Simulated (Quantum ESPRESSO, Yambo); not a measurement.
# Beyond one shot: BP (honeycomb monolayer), part 2 of 2

Aim: iterate the self-energy on BP (honeycomb monolayer) and follow the gap from cycle to cycle.

Quantum ESPRESSO 7.5 and Yambo 5.3.0; PBE and many-body steps on it, plane waves. Known limits of the many-body steps: not at the basis limit.

So far. Step 4 (G0W0): The gap on the mesh goes from 0.90 eV to 1.85 eV, a correction of +0.95 eV. Step 5 (evGW0, cycle 1): Against G0W0 in Yambo (6×6×1 mesh, 62 bands, screening to 129.3 eV, Godby-Needs plasmon pole), the gap moves by +0.218 eV.

**6. evGW0, cycle 2**

Level of this step: evGW0 on PBE, plane waves, norm-conserving pseudopotentials (Yambo).

The corrected levels of the last cycle go back in.

File gw3.in:

```
HF_and_locXC
gw0
dyson
ppa
em1d
rim_cut
rim_w
RandQpts= 3000000
RandGvec= 100 RL
CUTGeo= "slab z"
RandGvecW= 9 RL
EXXRLvcs= 68 Ry
VXCRLvcs= 272 Ry
Chimod= "HARTREE"
% BndsRnXp
 1 | 62 |
%
NGsBlkXp= 9.5 Ry
% LongDrXp
 1 | 1 | 0 |
%
% GbndRnge
 1 | 62 |
%
DysSolver= "n"
ExtendOut
PPAPntXp= 27.21138 eV
% QPkrange
 1 | 7 | 1 | 8 |
%
GfnQPdb= "E < ./gw2_fix/ndb.QP"
```

Command:

```
$ OMP_NUM_THREADS=1 mpirun -n 8 yambo -F gw3.in -J gw3,gw1_W -C gw3 > gw3.log
```

The log of the run:

```text
 Yambo, version 5.3.0

 [02] CORE Variables Setup
 =========================

  [... cell, symmetries and grids as in the set-up ...]

  [02.05] Energies & Occupations
  ==============================

  [X] === General ===
  [X] Electronic Temperature                        :  0.000000  0.000000 [eV K]
  [X] Bosonic    Temperature                        :  0.000000  0.000000 [eV K]
  [X] Finite Temperature mode                       : no
  [X] El. density                                   :  0.63917E+23 [cm-3]
[...]
Sx RL components                                 :   7923

  QP @ state[ 1 ] K range                          :   1   7
  QP @ state[ 1 ] b range                          :   1   8
  GF energies kind                                 : Perdew, Burke & Ernzerhof(X)+Perdew, Burke & Ernzerhof(C)+ E < ./gw1/ndb.QP + @E Fit+ E < ./gw2_fix/
  GF WF`s kind                                     : Perdew, Burke & Ernzerhof(X)+Perdew, Burke & Ernzerhof(C)
  Xs energies kind                                 : Perdew, Burke & Ernzerhof(X)+Perdew, Burke & Ernzerhof(C)
  Xs WF`s kind                                     : Perdew, Burke & Ernzerhof(X)+Perdew, Burke & Ernzerhof(C)

 [16] Game Over & Game summary
```

Numbers from this step:

```
quasiparticle gap on the mesh                         : 2.107 eV
gap of the density functional on the mesh             : 0.8986 eV
k of the valence top                                  : 0.3333, 0.3333, 0
k of the conduction bottom                            : 0.3333, 0.3333, 0
least direct quasiparticle gap on the computed points : 2.107 eV
```

Against the cycle before, the gap moves by +0.041 eV.

The program's own table gives 2.408 eV, which is too large where the input levels are shifted: this version takes Σc at the unshifted level E₀, yet steps from the shifted one. The value above is the Newton step from E₀, E₀ + Z(Σc + Σx − Vxc), rebuilt from the printed columns.

**7. evGW0, cycle 3**

gw4.in, as its differences from gw3.in of step 6:

```diff
@@ -30,2 +30,2 @@
 %
-GfnQPdb= "E < ./gw2_fix/ndb.QP"
+GfnQPdb= "E < ./gw3_fix/ndb.QP"
```

Command:

```
$ OMP_NUM_THREADS=1 mpirun -n 8 yambo -F gw4.in -J gw4,gw1_W -C gw4 > gw4.log
```

The log of the run:

```text
 Yambo, version 5.3.0

 [02] CORE Variables Setup
 =========================

  [... cell, symmetries and grids as in the set-up ...]

  [02.05] Energies & Occupations
  ==============================

  [X] === General ===
  [X] Electronic Temperature                        :  0.000000  0.000000 [eV K]
  [X] Bosonic    Temperature                        :  0.000000  0.000000 [eV K]
  [X] Finite Temperature mode                       : no
  [X] El. density                                   :  0.63917E+23 [cm-3]
[...]
Sx RL components                                 :   7923

  QP @ state[ 1 ] K range                          :   1   7
  QP @ state[ 1 ] b range                          :   1   8
  GF energies kind                                 : Perdew, Burke & Ernzerhof(X)+Perdew, Burke & Ernzerhof(C)+ E < ./gw1/ndb.QP + @E Fit+ E < ./gw2_fix/
  GF WF`s kind                                     : Perdew, Burke & Ernzerhof(X)+Perdew, Burke & Ernzerhof(C)
  Xs energies kind                                 : Perdew, Burke & Ernzerhof(X)+Perdew, Burke & Ernzerhof(C)
  Xs WF`s kind                                     : Perdew, Burke & Ernzerhof(X)+Perdew, Burke & Ernzerhof(C)

 [16] Game Over & Game summary
```

Numbers from this step:

| Quantity | Value |
| --- | --- |
| quasiparticle gap on the mesh | 2.114 eV |
| gap of the density functional on the mesh | 0.8986 eV |
| k of the valence top | 0.3333, 0.3333, 0 |
| k of the conduction bottom | 0.3333, 0.3333, 0 |
| least direct quasiparticle gap on the computed points | 2.114 eV |

Against the cycle before, the gap moves by +0.008 eV.

The program's own table gives 2.425 eV, which is too large where the input levels are shifted: this version takes Σc at the unshifted level E₀, yet steps from the shifted one. The value above is the Newton step from E₀, E₀ + Z(Σc + Σx − Vxc), rebuilt from the printed columns.

**8. evGW, cycle 1**

This step: evGW on PBE, plane waves, norm-conserving pseudopotentials.

gw5.in, as its differences from gw4.in of step 7:

```diff
@@ -30,2 +30,3 @@
 %
-GfnQPdb= "E < ./gw3_fix/ndb.QP"
+GfnQPdb= "E < ./gw1/ndb.QP"
+XfnQPdb= "E < ./gw1/ndb.QP"
```

Command:

```
$ OMP_NUM_THREADS=1 mpirun -n 8 yambo -F gw5.in -J gw5 -C gw5 > gw5.log
```

The log of the run:

```text
 Yambo, version 5.3.0

 [02] CORE Variables Setup
 =========================

  [... cell, symmetries and grids as in the set-up ...]

  [02.05] Energies & Occupations
  ==============================

  [X] === General ===
  [X] Electronic Temperature                        :  0.000000  0.000000 [eV K]
  [X] Bosonic    Temperature                        :  0.000000  0.000000 [eV K]
  [X] Finite Temperature mode                       : no
  [X] El. density                                   :  0.63917E+23 [cm-3]
[...]
Sx RL components                                 :   7923

  QP @ state[ 1 ] K range                          :   1   7
  QP @ state[ 1 ] b range                          :   1   8
  GF energies kind                                 : Perdew, Burke & Ernzerhof(X)+Perdew, Burke & Ernzerhof(C)+ E < ./gw1/ndb.QP + @E Fit
  GF WF`s kind                                     : Perdew, Burke & Ernzerhof(X)+Perdew, Burke & Ernzerhof(C)
  Xs energies kind                                 : Perdew, Burke & Ernzerhof(X)+Perdew, Burke & Ernzerhof(C)
  Xs WF`s kind                                     : Perdew, Burke & Ernzerhof(X)+Perdew, Burke & Ernzerhof(C)

 [18] Game Over & Game summary
```

Numbers from this step:

```yaml
quasiparticle_gap_on_the_mesh: 2.296 eV
gap_of_the_density_functional_on_the_mesh: 0.8986 eV
k_of_the_valence_top: 0.3333, 0.3333, 0
k_of_the_conduction_bottom: 0.3333, 0.3333, 0
least_direct_quasiparticle_gap_on_the_computed_points: 2.296 eV
```

Against G0W0 in Yambo (6×6×1 mesh, 62 bands, screening to 129.3 eV, Godby-Needs plasmon pole), the gap moves by +0.448 eV.

The program's own table gives 2.516 eV, which is too large where the input levels are shifted: this version takes Σc at the unshifted level E₀, yet steps from the shifted one. The value above is the Newton step from E₀, E₀ + Z(Σc + Σx − Vxc), rebuilt from the printed columns.

**9. evGW, cycle 2**

gw6.in, as its differences from gw5.in of step 8:

```diff
@@ -30,3 +30,3 @@
 %
-GfnQPdb= "E < ./gw1/ndb.QP"
-XfnQPdb= "E < ./gw1/ndb.QP"
+GfnQPdb= "E < ./gw5_fix/ndb.QP"
+XfnQPdb= "E < ./gw5_fix/ndb.QP"
```

Command:

```
$ OMP_NUM_THREADS=1 mpirun -n 8 yambo -F gw6.in -J gw6 -C gw6 > gw6.log
```

The log of the run:

```text
 Yambo, version 5.3.0

 [02] CORE Variables Setup
 =========================

  [... cell, symmetries and grids as in the set-up ...]

  [02.05] Energies & Occupations
  ==============================

  [X] === General ===
  [X] Electronic Temperature                        :  0.000000  0.000000 [eV K]
  [X] Bosonic    Temperature                        :  0.000000  0.000000 [eV K]
  [X] Finite Temperature mode                       : no
  [X] El. density                                   :  0.63917E+23 [cm-3]
[...]
Sx RL components                                 :   7923

  QP @ state[ 1 ] K range                          :   1   7
  QP @ state[ 1 ] b range                          :   1   8
  GF energies kind                                 : Perdew, Burke & Ernzerhof(X)+Perdew, Burke & Ernzerhof(C)+ E < ./gw1/ndb.QP + @E Fit+ E < ./gw5_fix/
  GF WF`s kind                                     : Perdew, Burke & Ernzerhof(X)+Perdew, Burke & Ernzerhof(C)
  Xs energies kind                                 : Perdew, Burke & Ernzerhof(X)+Perdew, Burke & Ernzerhof(C)
  Xs WF`s kind                                     : Perdew, Burke & Ernzerhof(X)+Perdew, Burke & Ernzerhof(C)

 [18] Game Over & Game summary
```

Numbers from this step:

| Property | Result |
| --- | --- |
| quasiparticle gap on the mesh | 2.447 eV |
| gap of the density functional on the mesh | 0.8986 eV |
| k of the valence top | 0.3333, 0.3333, 0 |
| k of the conduction bottom | 0.3333, 0.3333, 0 |
| least direct quasiparticle gap on the computed points | 2.447 eV |

Against the cycle before, the gap moves by +0.152 eV.

The program's own table gives 2.738 eV, which is too large where the input levels are shifted: this version takes Σc at the unshifted level E₀, yet steps from the shifted one. The value above is the Newton step from E₀, E₀ + Z(Σc + Σx − Vxc), rebuilt from the printed columns.

**10. evGW, cycle 3**

gw7.in, as its differences from gw6.in of step 9:

```diff
@@ -30,3 +30,3 @@
 %
-GfnQPdb= "E < ./gw5_fix/ndb.QP"
-XfnQPdb= "E < ./gw5_fix/ndb.QP"
+GfnQPdb= "E < ./gw6_fix/ndb.QP"
+XfnQPdb= "E < ./gw6_fix/ndb.QP"
```

Command:

```
$ OMP_NUM_THREADS=1 mpirun -n 8 yambo -F gw7.in -J gw7 -C gw7 > gw7.log
```

The log of the run:

```text
 Yambo, version 5.3.0

 [02] CORE Variables Setup
 =========================

  [... cell, symmetries and grids as in the set-up ...]

  [02.05] Energies & Occupations
  ==============================

  [X] === General ===
  [X] Electronic Temperature                        :  0.000000  0.000000 [eV K]
  [X] Bosonic    Temperature                        :  0.000000  0.000000 [eV K]
  [X] Finite Temperature mode                       : no
  [X] El. density                                   :  0.63917E+23 [cm-3]
[...]
Sx RL components                                 :   7923

  QP @ state[ 1 ] K range                          :   1   7
  QP @ state[ 1 ] b range                          :   1   8
  GF energies kind                                 : Perdew, Burke & Ernzerhof(X)+Perdew, Burke & Ernzerhof(C)+ E < ./gw1/ndb.QP + @E Fit+ E < ./gw5_fix/
  GF WF`s kind                                     : Perdew, Burke & Ernzerhof(X)+Perdew, Burke & Ernzerhof(C)
  Xs energies kind                                 : Perdew, Burke & Ernzerhof(X)+Perdew, Burke & Ernzerhof(C)
  Xs WF`s kind                                     : Perdew, Burke & Ernzerhof(X)+Perdew, Burke & Ernzerhof(C)

 [18] Game Over & Game summary
```

This step gave:

| Quantity | Value |
| --- | --- |
| quasiparticle gap on the mesh | 2.497 eV |
| gap of the density functional on the mesh | 0.8986 eV |
| k of the valence top | 0.3333, 0.3333, 0 |
| k of the conduction bottom | 0.3333, 0.3333, 0 |
| least direct quasiparticle gap on the computed points | 2.497 eV |

Against the cycle before, the gap moves by +0.050 eV.

The program's own table gives 2.808 eV, which is too large where the input levels are shifted: this version takes Σc at the unshifted level E₀, yet steps from the shifted one. The value above is the Newton step from E₀, E₀ + Z(Σc + Σx − Vxc), rebuilt from the printed columns.

**11. evGW, cycle 4**

gw8.in, as its differences from gw7.in of step 10:

```diff
@@ -30,3 +30,3 @@
 %
-GfnQPdb= "E < ./gw6_fix/ndb.QP"
-XfnQPdb= "E < ./gw6_fix/ndb.QP"
+GfnQPdb= "E < ./gw7_fix/ndb.QP"
+XfnQPdb= "E < ./gw7_fix/ndb.QP"
```

Command:

```
$ OMP_NUM_THREADS=1 mpirun -n 8 yambo -F gw8.in -J gw8 -C gw8 > gw8.log
```

The log of the run:

```text
 Yambo, version 5.3.0

 [02] CORE Variables Setup
 =========================

  [... cell, symmetries and grids as in the set-up ...]

  [02.05] Energies & Occupations
  ==============================

  [X] === General ===
  [X] Electronic Temperature                        :  0.000000  0.000000 [eV K]
  [X] Bosonic    Temperature                        :  0.000000  0.000000 [eV K]
  [X] Finite Temperature mode                       : no
  [X] El. density                                   :  0.63917E+23 [cm-3]
[...]
Sx RL components                                 :   7923

  QP @ state[ 1 ] K range                          :   1   7
  QP @ state[ 1 ] b range                          :   1   8
  GF energies kind                                 : Perdew, Burke & Ernzerhof(X)+Perdew, Burke & Ernzerhof(C)+ E < ./gw1/ndb.QP + @E Fit+ E < ./gw5_fix/
  GF WF`s kind                                     : Perdew, Burke & Ernzerhof(X)+Perdew, Burke & Ernzerhof(C)
  Xs energies kind                                 : Perdew, Burke & Ernzerhof(X)+Perdew, Burke & Ernzerhof(C)
  Xs WF`s kind                                     : Perdew, Burke & Ernzerhof(X)+Perdew, Burke & Ernzerhof(C)

 [18] Game Over & Game summary
```

Numbers from this step:

| Property | Result |
| --- | --- |
| quasiparticle gap on the mesh | 2.514 eV |
| gap of the density functional on the mesh | 0.8986 eV |
| k of the valence top | 0.3333, 0.3333, 0 |
| k of the conduction bottom | 0.3333, 0.3333, 0 |
| least direct quasiparticle gap on the computed points | 2.514 eV |

Against the cycle before, the gap moves by +0.017 eV.

The program's own table gives 2.831 eV, which is too large where the input levels are shifted: this version takes Σc at the unshifted level E₀, yet steps from the shifted one. The value above is the Newton step from E₀, E₀ + Z(Σc + Σx − Vxc), rebuilt from the printed columns.

**12. evGW, cycle 5**

gw9.in, as its differences from gw8.in of step 11:

```diff
@@ -30,3 +30,3 @@
 %
-GfnQPdb= "E < ./gw7_fix/ndb.QP"
-XfnQPdb= "E < ./gw7_fix/ndb.QP"
+GfnQPdb= "E < ./gw8_fix/ndb.QP"
+XfnQPdb= "E < ./gw8_fix/ndb.QP"
```

Command:

```
$ OMP_NUM_THREADS=1 mpirun -n 8 yambo -F gw9.in -J gw9 -C gw9 > gw9.log
```

The log of the run:

```text
 Yambo, version 5.3.0

 [02] CORE Variables Setup
 =========================

  [... cell, symmetries and grids as in the set-up ...]

  [02.05] Energies & Occupations
  ==============================

  [X] === General ===
  [X] Electronic Temperature                        :  0.000000  0.000000 [eV K]
  [X] Bosonic    Temperature                        :  0.000000  0.000000 [eV K]
  [X] Finite Temperature mode                       : no
  [X] El. density                                   :  0.63917E+23 [cm-3]
[...]
Sx RL components                                 :   7923

  QP @ state[ 1 ] K range                          :   1   7
  QP @ state[ 1 ] b range                          :   1   8
  GF energies kind                                 : Perdew, Burke & Ernzerhof(X)+Perdew, Burke & Ernzerhof(C)+ E < ./gw1/ndb.QP + @E Fit+ E < ./gw5_fix/
  GF WF`s kind                                     : Perdew, Burke & Ernzerhof(X)+Perdew, Burke & Ernzerhof(C)
  Xs energies kind                                 : Perdew, Burke & Ernzerhof(X)+Perdew, Burke & Ernzerhof(C)
  Xs WF`s kind                                     : Perdew, Burke & Ernzerhof(X)+Perdew, Burke & Ernzerhof(C)

 [18] Game Over & Game summary
```

This step gave:

| Property | Result |
| --- | --- |
| quasiparticle gap on the mesh | 2.519 eV |
| gap of the density functional on the mesh | 0.8986 eV |
| k of the valence top | 0.3333, 0.3333, 0 |
| k of the conduction bottom | 0.3333, 0.3333, 0 |
| least direct quasiparticle gap on the computed points | 2.519 eV |

Against the cycle before, the gap moves by +0.006 eV.

The program's own table gives 2.839 eV, which is too large where the input levels are shifted: this version takes Σc at the unshifted level E₀, yet steps from the shifted one. The value above is the Newton step from E₀, E₀ + Z(Σc + Σx − Vxc), rebuilt from the printed columns.

**13. The runs together**

```tsv
run	mesh	bands	screening cutoff (eV)	DFT gap (eV)	gap on the mesh (eV)	direct (eV)
G0W0	6×6×1	62	129.3	0.899	1.847	1.847
evGW0, cycle 1	6×6×1	62	129.3	0.899	2.066	2.066
evGW0, cycle 2	6×6×1	62	129.3	0.899	2.107	2.107
evGW0, cycle 3	6×6×1	62	129.3	0.899	2.114	2.114
evGW, cycle 1	6×6×1	62	129.3	0.899	2.296	2.296
evGW, cycle 2	6×6×1	62	129.3	0.899	2.447	2.447
evGW, cycle 3	6×6×1	62	129.3	0.899	2.497	2.497
evGW, cycle 4	6×6×1	62	129.3	0.899	2.514	2.514
evGW, cycle 5	6×6×1	62	129.3	0.899	2.519	2.519
```

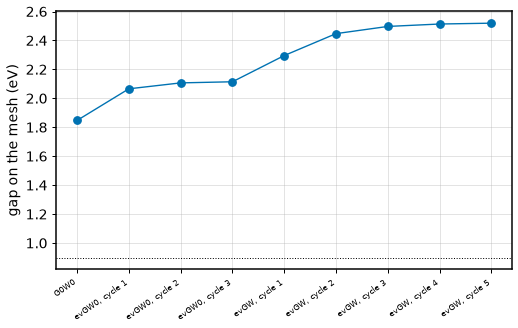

The gap through the cycles; the dotted line is the starting gap.

**14. What came out**

```yaml
g0w0: 1.847 eV
evgw0_cycle_1: 2.066 eV
evgw0_cycle_2: 2.107 eV
evgw0_cycle_3: 2.114 eV
evgw_cycle_1: 2.296 eV
evgw_cycle_2: 2.447 eV
evgw_cycle_3: 2.497 eV
evgw_cycle_4: 2.514 eV
evgw_cycle_5: 2.519 eV
known_limits: not at the basis limit
```

In words: evGW0 ends at 2.11 eV, +0.27 eV from G0W0, after 3 cycles; the last moved the gap by 0.008 eV. evGW ends at 2.52 eV, +0.67 eV from G0W0, after 5 cycles; the last moved the gap by 0.006 eV. Bands and cutoff are finite, so the gap is not at the basis limit. The miss can reach some tenths of an eV and take either sign; the mesh is an error of its own.

[Paths, hosts, dates, memory and timing lines, banners, echoed tables and standing remarks are left out of the program output.]

[Logs are printed without paths, hosts, clocks, repeated set-up lines and the standing remarks that a program may print on its own settings, such as how far it seeks lower states.]

[Runs of the session that timed out or met a known fault of the program may be left out.]

[Hosts, paths, dates, database ids (printed as entryN), source tags and the programs' standing remarks are cut or masked in the printed files.]
